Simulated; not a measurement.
The cell of Li3OF (Pm-3m). Origin of the cell: the end point of a relaxation with DFT PBE, scalar-relativistic, plane waves, PAW; the starting structure was generated, so it need not be a known form of this composition.

```
CELL_PARAMETERS angstrom
3.68125 0.00000 0.00000
0.00000 3.68125 0.00000
0.00000 0.00000 3.68125
ATOMIC_POSITIONS crystal
Li 0.00000 0.50000 0.50000
Li 0.50000 0.00000 0.50000
Li 0.50000 0.50000 0.00000
O 0.50000 0.50000 0.50000
F 0.00000 0.00000 0.00000
```

Bond valence s = exp((R0 − d)/b), R0 fitted to published crystal structures with b = 0.37 Å, summed over all anions within 5 Å; R0 in Å: Li+–F 1.348; Li+–O 1.449.

### Calculate the bond-valence sums (anions within 5 Å).

```tsv
site	x, y, z	formal valence	bond-valence sum	difference
Li1	0.000, 0.500, 0.500	+1	0.84	-0.16
O1	0.500, 0.500, 0.500	−2	2.10	0.10
F1	0.000, 0.000, 0.000	−1	0.41	-0.59
```

The global instability index (root mean square of the differences over all atoms) is 0.30 v.u.: above 0.2, which by the usual rule of thumb marks a strained structure, or a parameter that doesn't suit the bond. Cells relaxed with PBE tend to have slightly long bonds, which would lower such sums; a cell held at other lengths needn't follow.

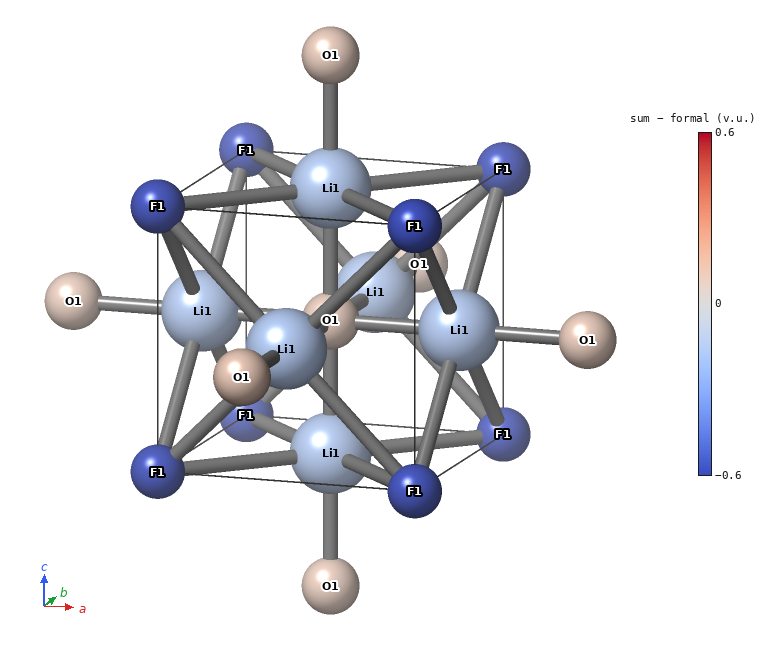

Atoms coloured by sum less the size of the formal valence, view slightly off an axis.

The PBE cell relaxation behind this (5 atoms in its input) needed 7 s of wall time on one thread (processor not recorded). The program was a development build.
